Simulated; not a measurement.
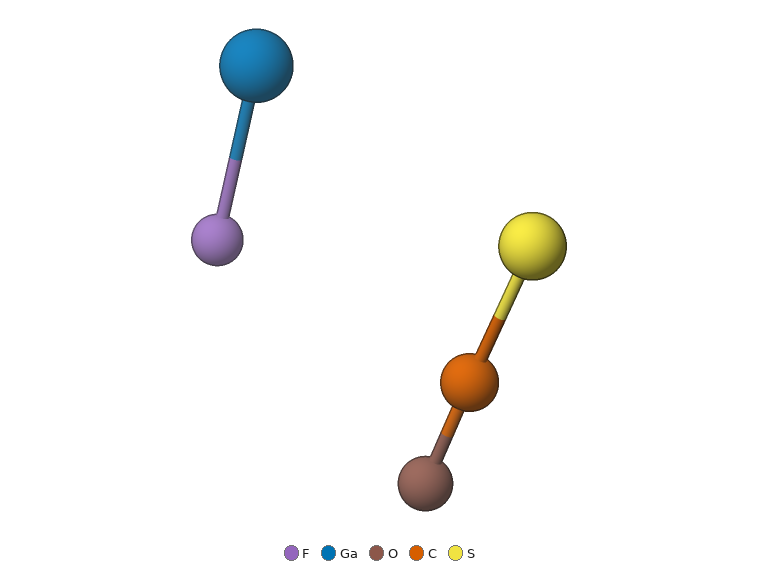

The structure as it stands in the input.

Input file:

```yaml
crystal:
  periodic: [false, false, false]
  atoms:
    - {symbol: F, position_ang: [-0.265217, -1.587883, 0.823591]}
    - {symbol: Ga, position_ang: [0.333468, -0.699949, 2.266837]}
    - {symbol: O, position_ang: [-0.458489, -0.098741, -1.909895]}
    - {symbol: C, position_ang: [-0.055710, 0.640215, -1.131175]}
    - {symbol: S, position_ang: [0.495748, 1.672658, -0.090757]}
basis:
  gaussian: {orbitals: "6-31G*"}
hamiltonian: {xc: {name: BLYP}, dispersion: d3bjatm}
md: {timestep: 2 fs, n_steps: 50, ensemble: nvt_nose_hoover, temperature: 700, initial_velocities: maxwell_boltzmann, seed: 644}
```

It was started with:

```sh
dft run in.yaml --threads 2 --pin off --events-out ev --progress --plain --max-ram 4352MiB
```

Result (its end):

```
mean field -69009.66273215 eV, -2536.0583289770 hartree, gradient 9.6e-6 eV, S^2 0.000000; 1 other end points of the search recorded, 0 dependent functions left out
the calculation of the forces begins
reference -69009.66305439 eV, -2536.0583408192 hartree; 35, 35 occupied and 64, 64 virtual orbitals, 1020 factors
md step    50: t =   100.00 fs  T =   558.1 K  F+E_penalty+E_count = -69009.91497480 eV  E_kin = 0.216425 eV  conserved = -69009.72470409 eV  (30 SCF iters, 3 dispersion substeps)
Total energy: -69009.91529704 eV, -2536.0676105657 hartree
Atom 0 at     0.068307    -1.216369     0.722091 Å, force    -0.050624    -0.210737    -0.673010 eV/Å
Atom 1 at     0.253295    -0.952273     2.470009 Å, force     0.091575     0.178349     0.767248 eV/Å
Atom 2 at    -0.617348    -0.225332    -1.708592 Å, force    -0.415940    -0.756895    -0.544776 eV/Å
Atom 3 at    -0.108629     0.692638    -1.207296 Å, force     1.214757     2.582841     1.251545 eV/Å
Atom 4 at     0.571564     2.044782    -0.544400 Å, force    -0.839767    -1.793557    -0.801007 eV/Å
Dipole moment:     0.030241    -0.011660     0.357509 e Å
```

The calculation finished and met its thresholds.

Cost: the run behind this (5 atoms in its input) took 84 s (wall time) on 2 threads of Arm Neoverse V1. The host was shared with other jobs. The program was a development build.
